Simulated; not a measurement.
**Au(100) / 5.25 Å vacuum / Au(100): current against voltage**

Aim: the current through Au(100) / 5.25 Å vacuum / Au(100) against voltage, with the density solved under bias.

Main program and level: unnamed code; plane-wave DFT, PBE, PAW files; density and current solved under bias between two reservoirs (Landauer), atoms on ideal sites.

### 1. Starting point

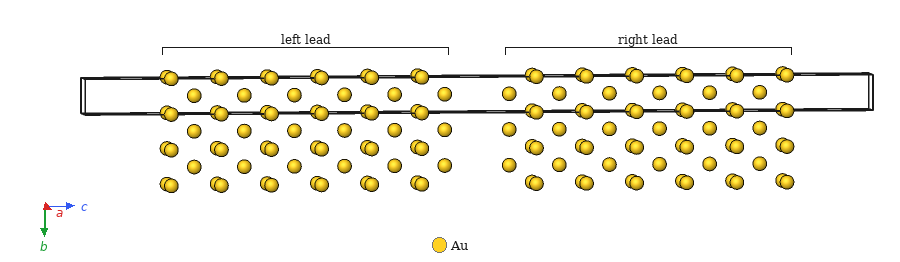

The starting structure, seen from the side, with the c axis across the page (gold yellow). 1×3×1 cells are drawn. Some periodic images of atoms are drawn too.

The cell holds 24 atoms: 24 Au. Cell: a = 2.884 Å, b = 2.884 Å, c = 64.111 Å, α = 90.0°, β = 90.0°, γ = 90.0°. It derives from Au. Regions: left lead, 12 atoms (12 Au); right lead, 12 atoms (12 Au). Vacuum lies along c.

### 2. Under bias

The density is solved on a 7×7 mesh with one point along the slab's normal, since vacuum closes the cell; the transmission takes a finer 14×14 mesh, because tunnelling weighs small parts of the zone. The current is taken at 300 K, and the energy step of 0.036 eV resolves that Fermi function; the density is filled with the wider smearing of 0.1 eV, which the coarser mesh needs. The outer part of each lead acts as a reservoir.

input.yaml reads:

```yaml
crystal:
  lattice:
    - [2.8837582304, 0.0, 0.0]
    - [0.0, 2.8837582304, 0.0]
    - [0.0, 0.0, 64.11075]
  atoms:
    - { symbol: Au, position: [0.0, 0.0, 0.1091860569] }
    - { symbol: Au, position: [0.5, 0.5, 0.1409923453] }
    - { symbol: Au, position: [0.0, 0.0, 0.1727986336] }
    - { symbol: Au, position: [0.5, 0.5, 0.204604922] }
    - { symbol: Au, position: [0.0, 0.0, 0.2364112103] }
    - { symbol: Au, position: [0.5, 0.5, 0.2682174986] }
    - { symbol: Au, position: [0.0, 0.0, 0.300023787] }
    - { symbol: Au, position: [0.5, 0.5, 0.3318300753] }
    - { symbol: Au, position: [0.0, 0.0, 0.3636363636] }
    - { symbol: Au, position: [0.5, 0.5, 0.395442652] }
    - { symbol: Au, position: [0.0, 0.0, 0.4272489403] }
    - { symbol: Au, position: [0.5, 0.5, 0.4590552286] }
    - { symbol: Au, position: [0.5, 0.5, 0.5409447714] }
    - { symbol: Au, position: [0.0, 0.0, 0.5727510597] }
    - { symbol: Au, position: [0.5, 0.5, 0.604557348] }
    - { symbol: Au, position: [0.0, 0.0, 0.6363636364] }
    - { symbol: Au, position: [0.5, 0.5, 0.6681699247] }
    - { symbol: Au, position: [0.0, 0.0, 0.699976213] }
    - { symbol: Au, position: [0.5, 0.5, 0.7317825014] }
    - { symbol: Au, position: [0.0, 0.0, 0.7635887897] }
    - { symbol: Au, position: [0.5, 0.5, 0.795395078] }
    - { symbol: Au, position: [0.0, 0.0, 0.8272013664] }
    - { symbol: Au, position: [0.5, 0.5, 0.8590076547] }
    - { symbol: Au, position: [0.0, 0.0, 0.8908139431] }
kpoints:
  mp_grid: { grid: [7, 7, 1] }
hamiltonian:
  xc: pbe
scf:
  occupations: { method: fermi_dirac, width: 0.1 }
  max_iter: 80
output:
  current_voltage:
    leads: [[5, 7], [17, 19]]
    bias: [0.3, 0.6, 1.0, 1.5, 2.0]
    kmesh: [14, 14]
    de: 0.036
    electrode_ends: [11, 12]
  write_potential: true
  write_density: true
  volumetric_format: npy
  elf: true
```

Launch:

```sh
dft run input.yaml --threads 4 --pin off --max-ram 15360MiB --backend cpu --events-out ev --progress --plain --runs-dir out
```

Numbers of over 12 decimals in the logs are rounded to 6 here.

The program printed:

```text
Engine: dft, aarch64-unknown-linux-gnu
Pseudopotentials: kind: paw
Pseudopotential: Au, paw, valence charge 19, recommended cutoff 420 eV (normal), Au.paw
Functional definition: PBE
  parameter kappa = 0.804
  parameter beta = 0.066725
  exchange = pbe_x(kappa = kappa, mu = beta*pi^2/3)
  correlation = pbe_c(beta = beta)
Crystal: 24 atoms, lattice volume = 533.149 Å³
Basis set: ecut = 420 eV, 10355 PW (Γ)
Bands: 274, of which v1, the nominal top of the filled ones, is band 228 counted from 1 (227 counted from 0)
Symmetry: 16 space group operations
Space group: P4/mmm (ITA 123), of the structure as read, at distance tolerance 8.1e-5 Å
k-points: 10 of 49
Non-local potential: Au, projectors of the file, l = 0: 3, l = 1: 2, l = 2: 2, l = 3: 1
PAW form: soft (Blöchl's): semilocal exchange-correlation on the pseudo side does not see the compensation charge
PAW one-centre angular grid: Au, 590 points (default); XC on 64 Gauss nodes
Initial density: superposition of atomic densities (neutral atoms: chi_scale 0, normalization atom), corrected by the library's trained network
Initial wavefunctions: pseudopotential atomic-orbital guess
Functional: x = pbe(κ = 0.804, μ = 0.219515), c = pbe(β = 0.066725)
SCF iter   1: F=—  HF=-315582.137628 eV  |F-HF|=—  |Δ(HF+E_count)|=         —  Δρ=4.75e-3  dr2=8.05e0  ethr=1.77e-3  ⟨swp⟩=5.8  Hψ=10030  notcnv=0  defer=190
preconditioner: auto → LDOS  [metal: Δε(μ)=0.094 eV  Ē_g=9.975 eV  σ=0.100 eV  W_gap=0.22  n_scr=178 (ndim 8)  ℏωp=26.1 eV  f_vac=0.214  D(μ)=6.33/eV (n_scr^D=28)  β→1.0]
SCF iter   2: F=—  HF=-315581.951882 eV  |F-HF|=—  |Δ(HF+E_count)|=   1.86e-1  Δρ=1.80e-3  dr2=6.78e-2  ethr=1.76e-3  ⟨swp⟩=1.6  Hψ=3192  notcnv=0  defer=220
SCF iter   3: F=—  HF=-315581.945944 eV  |F-HF|=—  |Δ(HF+E_count)|=   5.94e-3  Δρ=9.63e-4  dr2=1.62e-2  ethr=1.49e-5  ⟨swp⟩=2.4  Hψ=4086  notcnv=0  defer=244
SCF iter   4: F=—  HF=-315581.943554 eV  |F-HF|=—  |Δ(HF+E_count)|=   2.39e-3  Δρ=2.98e-4  dr2=9.87e-4  ethr=3.55e-6  ⟨swp⟩=2.2  Hψ=3790  notcnv=0  defer=244
SCF iter   5: F=—  HF=-315581.943338 eV  |F-HF|=—  |Δ(HF+E_count)|=   2.16e-4  Δρ=5.01e-5  dr2=3.46e-5  ethr=2.16e-7  ⟨swp⟩=3.0  Hψ=4682  notcnv=0  defer=244
SCF iter   6: F=—  HF=-315581.943233 eV  |F-HF|=—  |Δ(HF+E_count)|=   1.05e-4  Δρ=1.64e-5  dr2=2.67e-6  ethr=7.58e-9  ⟨swp⟩=2.2  Hψ=4562  notcnv=0  defer=244
SCF iter   7: F=—  HF=-315581.943233 eV  |F-HF|=—  |Δ(HF+E_count)|=   2.83e-7  Δρ=6.03e-6  dr2=2.80e-7  ethr=5.85e-10  ⟨swp⟩=3.0  Hψ=4346  notcnv=0  defer=243
SCF iter   8: F=-315581.943233 eV  HF=-315581.943233 eV  |F-HF|=5.88e-9  |Δ(HF+E_count)|=   4.40e-8  Δρ=1.50e-6  dr2=2.00e-8  ethr=2.19e-11  ⟨swp⟩=13.5  Hψ=11944  notcnv=0
SCF 1 converged in 8 iterations: F = -315581.943233 eV  dr2 = 2.00e-8
  greatest PAW one-centre occupation: 1.000 electrons in one spin orbital (limit 2), on the Au atom at site 21 (counted from 0), in its partial waves of l = 0
bias +0 V, iteration  1: dr2 1.48e-1 eV, mean Fermi level 14.5886 eV
bias +0 V, iteration  2: dr2 6.69e-3 eV, mean Fermi level 14.5865 eV
bias +0 V, iteration  3: dr2 9.85e-4 eV, mean Fermi level 14.5876 eV
bias +0 V, iteration  4: dr2 7.37e-5 eV, mean Fermi level 14.5879 eV
bias +0 V, iteration  5: dr2 6.56e-6 eV, mean Fermi level 14.5878 eV
bias +0 V, iteration  6: dr2 3.12e-7 eV, mean Fermi level 14.5878 eV
bias +0 V, iteration  7: dr2 2.40e-8 eV, mean Fermi level 14.5878 eV
bias +0.3 V, iteration  1: dr2 1.51e1 eV, mean Fermi level 14.5935 eV
bias +0.3 V, iteration  2: dr2 3.07e0 eV, mean Fermi level 14.5884 eV
bias +0.3 V, iteration  3: dr2 9.64e-4 eV, mean Fermi level 14.5886 eV
bias +0.3 V, iteration  4: dr2 2.89e-4 eV, mean Fermi level 14.5880 eV
bias +0.3 V, iteration  5: dr2 1.09e-5 eV, mean Fermi level 14.5880 eV
bias +0.3 V, iteration  6: dr2 6.46e-7 eV, mean Fermi level 14.5880 eV
bias +0.3 V, iteration  7: dr2 1.44e-8 eV, mean Fermi level 14.5880 eV
bias +0.6 V, iteration  1: dr2 2.21e-5 eV, mean Fermi level 14.5882 eV
bias +0.6 V, iteration  2: dr2 1.27e-6 eV, mean Fermi level 14.5879 eV
bias +0.6 V, iteration  3: dr2 3.95e-7 eV, mean Fermi level 14.5880 eV
bias +0.6 V, iteration  4: dr2 7.35e-9 eV, mean Fermi level 14.5880 eV
bias +1 V, iteration  1: dr2 9.65e-4 eV, mean Fermi level 14.5879 eV
bias +1 V, iteration  2: dr2 2.18e-4 eV, mean Fermi level 14.5876 eV
bias +1 V, iteration  3: dr2 9.39e-7 eV, mean Fermi level 14.5873 eV
bias +1 V, iteration  4: dr2 2.71e-7 eV, mean Fermi level 14.5873 eV
bias +1 V, iteration  5: dr2 1.62e-8 eV, mean Fermi level 14.5873 eV
bias +1.5 V, iteration  1: dr2 5.95e-3 eV, mean Fermi level 14.5857 eV
bias +1.5 V, iteration  2: dr2 3.83e-4 eV, mean Fermi level 14.5849 eV
bias +1.5 V, iteration  3: dr2 1.90e-5 eV, mean Fermi level 14.5848 eV
bias +1.5 V, iteration  4: dr2 1.47e-5 eV, mean Fermi level 14.5849 eV
bias +1.5 V, iteration  5: dr2 7.26e-7 eV, mean Fermi level 14.5848 eV
bias +1.5 V, iteration  6: dr2 9.00e-8 eV, mean Fermi level 14.5848 eV
bias +2 V, iteration  1: dr2 6.35e-4 eV, mean Fermi level 14.5846 eV
bias +2 V, iteration  2: dr2 1.70e-4 eV, mean Fermi level 14.5844 eV
bias +2 V, iteration  3: dr2 1.51e-5 eV, mean Fermi level 14.5845 eV
bias +2 V, iteration  4: dr2 7.56e-7 eV, mean Fermi level 14.5844 eV
bias +2 V, iteration  5: dr2 1.40e-7 eV, mean Fermi level 14.5844 eV
bias +2 V, iteration  6: dr2 3.67e-8 eV, mean Fermi level 14.5844 eV
transmission: 126 of 1260 steps passed
transmission: 257 of 1260 steps passed
[...]
transmission: 1404 of 1404 steps passed
WARN: The output density's exchange-correlation potential varies sharply where the density is thin. Do not read a vacuum level from v_tot or v_xc, or from such a field of the output density. On a cell that repeats whose density bears no net charge and no dipole along the vacuum's axis use v_es (v_loc + v_h of the components); under efield.dipole_correction with no amplitude use v_es + v_field, which holds any externa [...]
SCF converged after 8 iterations
Free energy (F): -315581.943233 eV
Harris-Foulkes:  -315581.943233 eV  (|F-HF|=5.88e-9)
Internal energy: -315581.739965 eV  (E = F + TS)
E sigma→0 (E₀):  -315581.841599 eV
Entropy (-TS):   -0.203268 eV (-8.469 meV/atom)
Fermi energy:    14.570872 eV
--- Per-component energies (eV) ---
  E_band       = -7662.814307
  E_kinetic    = 14522.677440
  E_local      = -721977.247963  (includes V_loc(G=0)·N_el)
  E_nonlocal   = 1783.316637
  E_hartree    = 356647.374252
  E_xc         = -5473.160113
  E_vxc        = -6606.785170  (∫ρ·V_xc dr)
  E_paw        = -232962.976195  (= ΣΔE_a)
  E_vpaw       = -8679.559237  (= ΣTr[D̂ρ^β])
  E_aug_tail   = 0.035595  (compensation charges beyond the density's cutoff)
  E_ewald      = 271878.240383
  E_smearing   = -0.203268  (= −TS)
  E_closure    = -0.000000  (closes the sum)
  Σ components = -315581.943233   (vs F -315581.943233, Δ=0.00e0)
--- Band table (eV; the first three rows and the last of 10) ---
  k-point 0: bands = [... 224 lower, 12.8273, 12.8273, 12.8806, 12.8806, 12.8810, 12.8810, 12.9511, 12.9511, ... 42 higher]
  k-point 1: bands = [... 224 lower, 12.7737, 12.7738, 12.8131, 12.8634, 12.9172, 12.9173, 12.9205, 12.9207, ... 42 higher]
  k-point 2: bands = [... 224 lower, 12.8119, 12.8121, 12.8188, 12.8190, 13.0924, 13.1285, 13.9929, 14.0416, ... 42 higher]
  k-point 9: bands = [... 224 lower, 16.7079, 16.7088, 17.2562, 17.2668, 17.2792, 17.2824, 17.8119, 17.8238, ... 42 higher]
--- Current–voltage curve ---
  leads      : [5, 7] from 7.00 to 29.43 and [17, 19] from 34.68 to 57.11 Å, reservoirs outside 21.27 and 42.84
  electrodes : end at 29.43 and 34.68 Å
  density    : 295 bands, filled at a thermal energy of 1.000e-1 eV; current at 300 K
  bias (V)   current (A)   every other point   every other energy   edges, levels   drop (V)   electrons moved   misfit (meV)   iterations
        +0      0.0000e0            0.0000e0             0.0000e0        0.0000e0     +0.000            0.00e0          191.4   7
      +0.3     4.6444e-7           4.6759e-7            4.6457e-7      8.9161e-13     +0.294           5.04e-3          192.7   7
      +0.6     9.3610e-7           9.3987e-7            9.3620e-7      2.3846e-12     +0.588           1.01e-2          194.0   4
        +1     1.5792e-6           1.5439e-6            1.5792e-6      4.3383e-12     +0.977           1.66e-2          197.2   5
      +1.5     2.3844e-6           2.2195e-6            2.3842e-6      2.8597e-11     +1.462           2.40e-2          207.9   6
        +2     3.2043e-6           3.0688e-6            3.2058e-6      2.1581e-10     +1.950           3.22e-2          214.1   6
  At 0 V the conductance is 1.5459e-6 S, 1.8590e13 S/m².
```

The job ended after 16 min (4 threads of Arm Neoverse V1, shared host; peak memory 4.7 GiB).

The column dr2 measures how far the density is from self-consistency, as an energy; F and HF (Harris–Foulkes) agree once it is small.

This step gave:

```
free energy                 : -315581.9432 eV
energy at zero smearing     : -315581.8416 eV
Fermi energy                : 14.57 eV
conductance at 0 V          : 1.86e13 S/m²
conductance at 0 V per cell : 0.01995 G₀
current at 0.3 V            : 4.64e-7 A
voltage drop at 0.3 V       : 0.2940 V
current at 0.6 V            : 9.36e-7 A
voltage drop at 0.6 V       : 0.5876 V
current at 1 V              : 1.58e-6 A
voltage drop at 1 V         : 0.9771 V
current at 1.5 V            : 2.38e-6 A
voltage drop at 1.5 V       : 1.462 V
current at 2 V              : 3.20e-6 A
voltage drop at 2 V         : 1.950 V
cell area                   : 8.316 Å²
```

Cell area 8.316 Å². Current through one cell, I against bias:

| bias (V) | current through one cell, I (μA) |
| --- | --- |
| 0.000 | 0 |
| 0.300 | 0.464 |
| 0.600 | 0.936 |
| 1.000 | 1.58 |
| 1.500 | 2.38 |
| 2.000 | 3.20 |

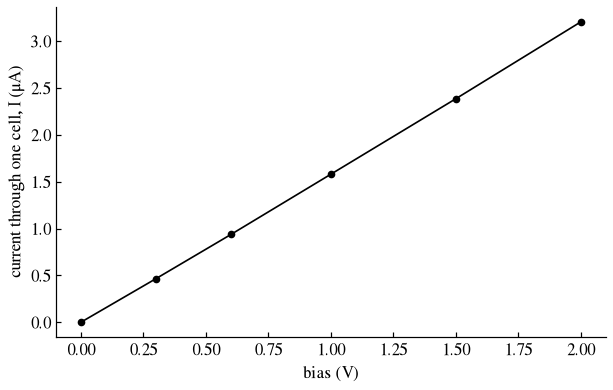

Current through one cell, I, plotted against bias.

Curves for up to five of the biases; the window between the two Fermi levels is ±V/2. Table of transmission per spin, zone mean by energy, zero at the mean Fermi level; read off at these points:

| energy (eV) | 0 V | 0.3 V | 0.6 V | 1.5 V | 2 V |
| --- | --- | --- | --- | --- | --- |
| -1.2 | - | - | - | - | 0.0172 |
| -1.0 | - | - | - | 0.0145 | 0.0218 |
| -0.8 | - | - | - | 0.0147 | 0.0150 |
| -0.6 | - | - | - | 0.0153 | 0.0166 |
| -0.4 | - | 0.0159 | 0.0160 | 0.0161 | 0.0172 |
| -0.2 | 0.0177 | 0.0176 | 0.0178 | 0.0178 | 0.0184 |
| 0.0 | 0.0199 | 0.0200 | 0.0199 | 0.0199 | 0.0195 |
| 0.2 | 0.0227 | 0.0226 | 0.0227 | 0.0219 | 0.0217 |
| 0.4 | - | 0.0257 | 0.0260 | 0.0244 | 0.0242 |
| 0.6 | - | - | - | 0.0279 | 0.0243 |
| 0.8 | - | - | - | 0.0279 | 0.0277 |
| 1.0 | - | - | - | 0.0324 | 0.0274 |
| 1.2 | - | - | - | - | 0.0320 |

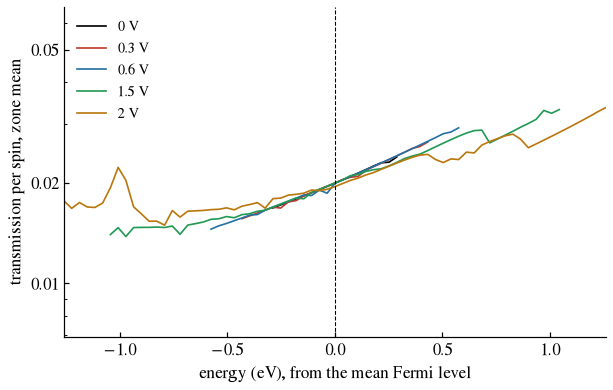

Transmission per spin, zone mean against energy.

Table of open channels of the leads at 0 V, zone mean by energy, zero at the Fermi level:

| energy (eV) | channels left | channels right |
| --- | --- | --- |
| -0.288 | 0.883 | 0.883 |
| -0.252 | 0.862 | 0.862 |
| -0.216 | 0.862 | 0.862 |
| -0.180 | 0.883 | 0.883 |
| -0.144 | 0.903 | 0.903 |
| -0.108 | 0.903 | 0.903 |
| -0.072 | 0.903 | 0.903 |
| -0.036 | 0.903 | 0.903 |
| 0.000 | 0.944 | 0.944 |
| 0.036 | 0.944 | 0.944 |
| 0.072 | 0.944 | 0.944 |
| 0.108 | 0.944 | 0.944 |
| 0.144 | 0.944 | 0.944 |
| 0.180 | 0.944 | 0.944 |
| 0.216 | 0.964 | 0.964 |
| 0.252 | 0.985 | 0.985 |
| 0.288 | 0.985 | 0.985 |

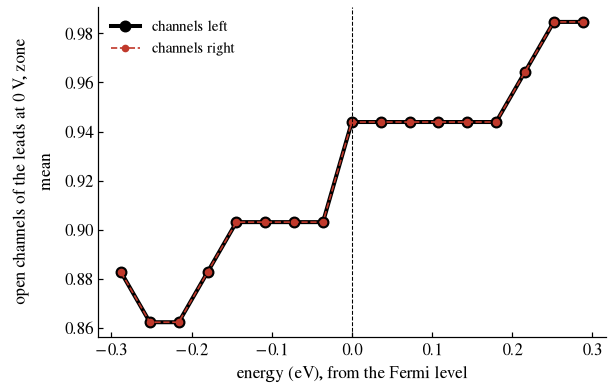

Open channels of the leads at 0 V, zone mean, plotted against energy.

Table of Hartree potential energy less that at 0 V, planar mean by z:

| z (Å) | 0.3 V (eV) | 0.6 V (eV) | 1 V (eV) | 1.5 V (eV) | 2 V (eV) |
| --- | --- | --- | --- | --- | --- |
| 0 | -0.00224 | -0.00391 | -0.00595 | -0.0116 | -0.0139 |
| 10 | 0.150 | 0.300 | 0.498 | 0.745 | 0.994 |
| 20 | 0.147 | 0.294 | 0.489 | 0.730 | 0.975 |
| 30 | 0.145 | 0.289 | 0.481 | 0.717 | 0.954 |
| 40 | -0.147 | -0.294 | -0.488 | -0.726 | -0.970 |
| 50 | -0.149 | -0.298 | -0.499 | -0.751 | -1.00 |
| 60 | -0.114 | -0.227 | -0.377 | -0.567 | -0.757 |

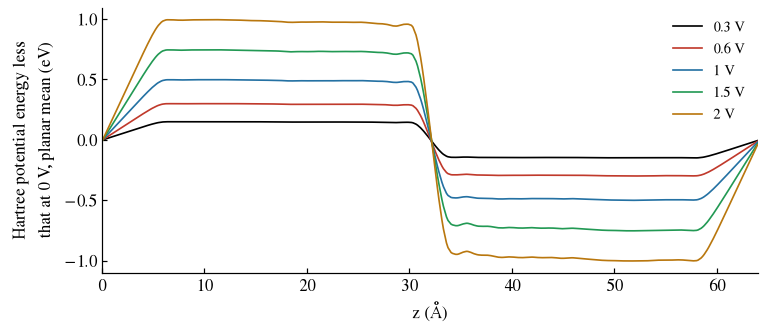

Hartree potential energy less that at 0 V, planar mean, plotted against z.

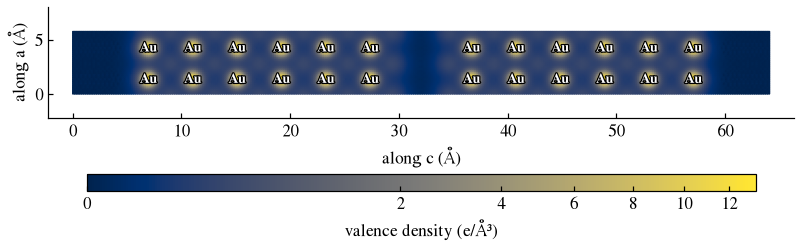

Valence density in the ca plane at fractional y = 0.000, with atoms of Au within 0.2 Å of it. It is the smooth field of the valence electrons, not physical close to the nuclei. The map starts off the cell's origin, so that atoms lie inside it. The colour scale is stretched toward low values.

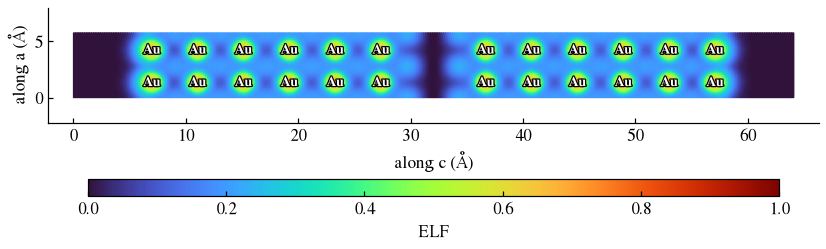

ELF in the ca plane at fractional y = 0.000, with atoms of Au within 0.2 Å of it. It is the smooth field of the valence electrons, not physical close to the nuclei. The map starts off the cell's origin, so that atoms lie inside it.

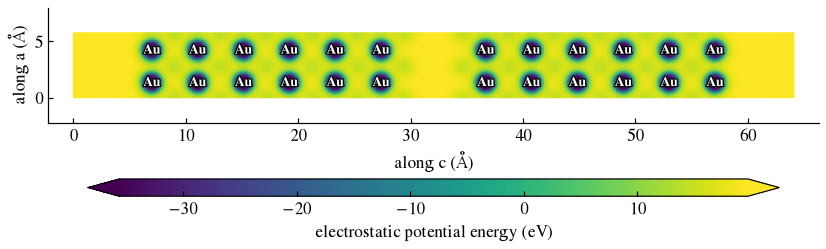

Electrostatic potential energy in the ca plane at fractional y = 0.000, with atoms of Au within 0.2 Å of it. With pseudopotentials it is smooth inside the atoms' cores, unlike the true potential. The map starts off the cell's origin, so that atoms lie inside it.

The biased cycles converged, and the potential of a lead differs from one period to the next by at most 214 meV, more than the few hundredths of an eV wanted.

By hand: at 2 V the transmission averages 0.0206 per spin between −V/2 and V/2, so I ≈ G0 T V = 7.748×10⁻⁵ S × 0.0206 × 2 V = 3.2e-6 A, against 3.2e-6 A from the program's sum.

### 3. Slope of the curve

This step: plane-wave DFT, PBE, PAW files; density and current solved under bias between two reservoirs (Landauer), differences of the sweep.

Table of dI/dV by differences by bias:

| bias (V) | dI/dV by differences (G0 a cell) |
| --- | --- |
| 0.150 | 0.0200 |
| 0.450 | 0.0203 |
| 0.800 | 0.0208 |
| 1.250 | 0.0208 |
| 1.750 | 0.0212 |

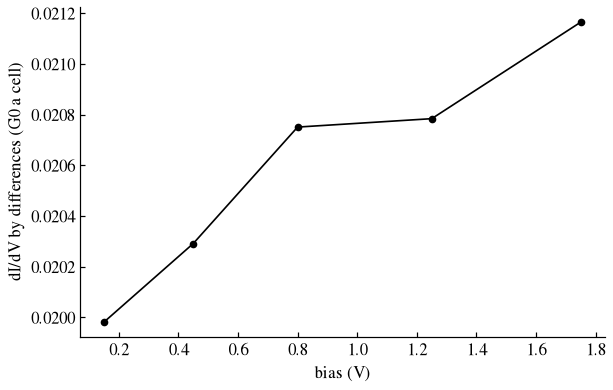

dI/dV by differences against bias.

[end of part 1 of 2]

[Logs are printed without paths, hosts, clocks, repeated set-up lines and the standing remarks that a program may print on its own settings, such as how far it seeks lower states.]

[Hosts, paths, dates, database ids (printed as entryN), source tags and the programs' standing remarks are cut or masked in the printed files.]
